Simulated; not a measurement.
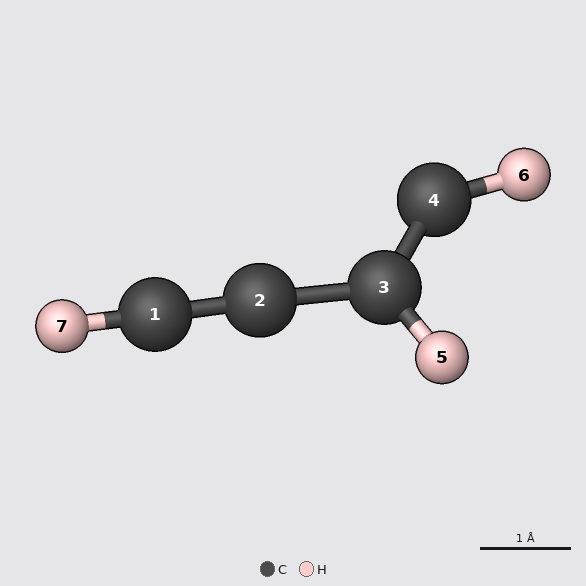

The atoms are numbered. The species is neutral and a spin doublet. The geometry was computed by an optimisation with PBE0-D4/def2-TZVP. No frequency run is at hand to confirm it as a minimum.

Give these bond angles: C2–C1–H7, C1–C2–C3, C2–C3–C4, C2–C3–H5, C4–C3–H5, C3–C4–H6.

```tsv
angle	degrees
C2–C1–H7	179.3
C1–C2–C3	177.8
C2–C3–C4	125.2
C2–C3–H5	116.0
C4–C3–H5	118.8
C3–C4–H6	136.3
```

Time and hardware: a run of the PBE0-D4/def2-TZVP calculation behind this took 37 s of wall time on 2 threads of Intel Xeon Platinum 8259CL. Shared host; development build.
